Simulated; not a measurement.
# What B does to the states of a Rh surface

B on a (111) slab of Rh, 4 metal layers, one B atom per 2 × 2 cell, in a hollow between three metal atoms. Computed with PBE (a plane-wave cutoff of 420 eV and 12 × 12 × 1 k-points). Curves are smoothed (Gaussian, σ = 0.15 eV).

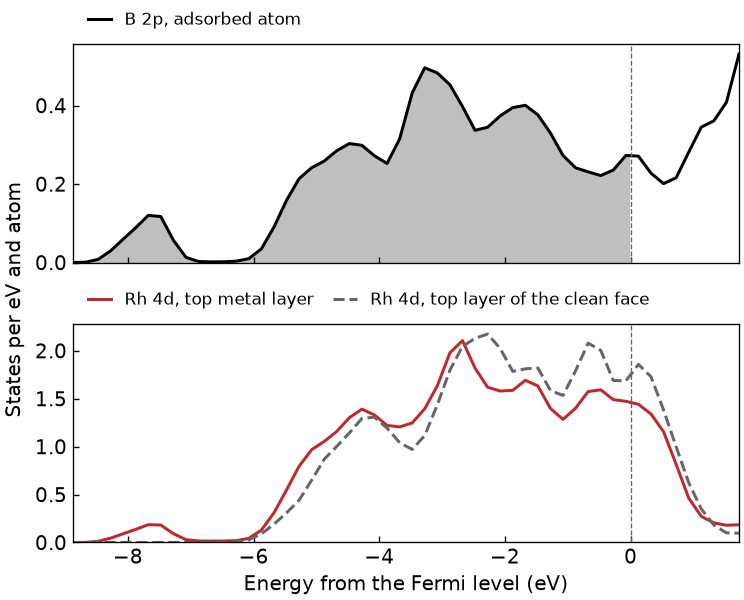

The filled B 2p states hold 1.9 electrons and peak at −7.7 eV and −3.3 eV. Counted from −8.9 eV up, the filled Rh 4d states of the top metal layer are centred at −2.7 eV, against −2.3 eV without B. The work function is 5.42 eV, against 5.14 eV for the clean face.

Measured cost of the runs behind these results (PBE, cutoff 420 eV), all on 1 × NVIDIA GB200 with 8 threads of Arm Neoverse V2, shared host:

| run | formula | atoms | k-mesh | wall time |
| --- | --- | --- | --- | --- |
| relaxation of atoms and DOS | Rh | 4 | 18×18×1 | 3.5 s |
| SCF, states at listed k-points and DOS | BRh16 | 17 | 12×12×1 | 8.8 s |
